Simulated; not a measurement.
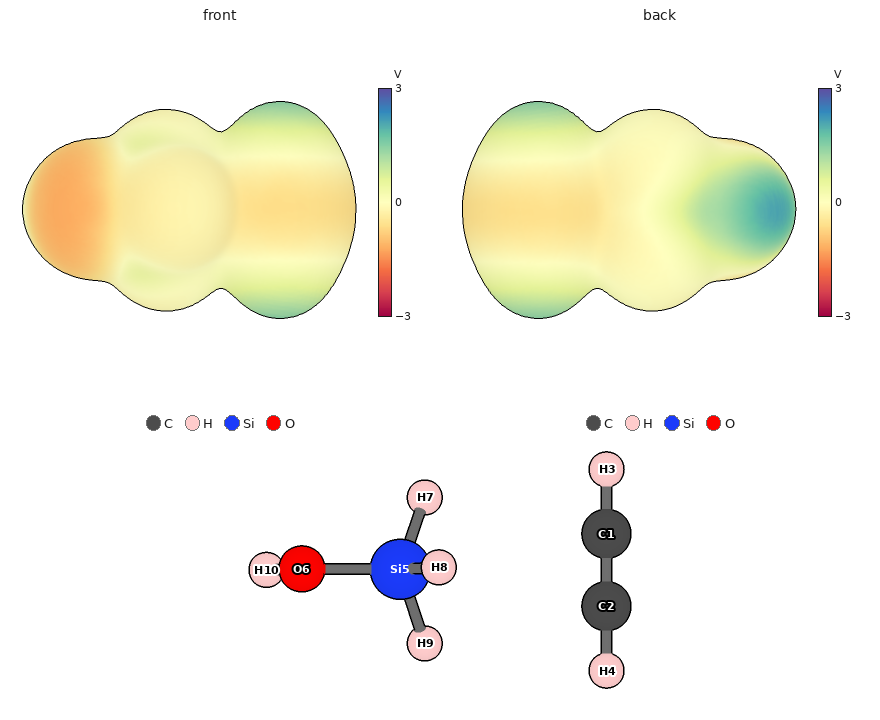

The picture shows: C2H2···H4OSi. The electrostatic potential painted on the density surface at 0.001 e/bohr³, seen from the front and from behind; red is negative and blue positive. The bare structure is drawn below in the same view.

Geometry: PBE0-D4/def2-TZVP.

All numbers below come from RKS PBE0-D4/def2-TZVPPD.

The calculation's input:

```
crystal:
  periodic: [false, false, false]
  atoms:
    - {symbol: C, position_ang: [0.929796, -0.023086, -2.183145]}
    - {symbol: C, position_ang: [-0.254690, -0.039521, -2.358862]}
    - {symbol: H, position_ang: [1.983279, -0.008971, -2.028758]}
    - {symbol: H, position_ang: [-1.307626, -0.054572, -2.516845]}
    - {symbol: Si, position_ang: [-0.167149, -0.090322, 1.130469]}
    - {symbol: O, position_ang: [-0.407884, -0.185458, 2.761506]}
    - {symbol: H, position_ang: [1.089905, 0.643220, 0.818748]}
    - {symbol: H, position_ang: [-0.080964, -1.491207, 0.664729]}
    - {symbol: H, position_ang: [-1.296523, 0.614382, 0.464639]}
    - {symbol: H, position_ang: [-0.488344, 0.635634, 3.247418]}
basis:
  gaussian: {orbitals: "def2-TZVPPD.json"}
hamiltonian: {xc: pbe0, dispersion: d4}
output: {orbitals: {seedname: orbitals}}
```

Command:

```sh
dft run in.yaml --threads 4 --pin off --events-out ev --progress --plain --max-ram 9574MiB
```

Q: Describe the electrostatic potential map.

A: The most negative region (about −1.2 V) lies over O6, the most positive (about +2.0 V) over H10. O6 is a likely acceptor of a hydrogen bond.

The PBE0-D4/def2-TZVPPD run behind this (10 atoms in its input) needed 2.6 s of wall time on 4 threads of Arm Neoverse V2. The host was shared, and the program was a development build.
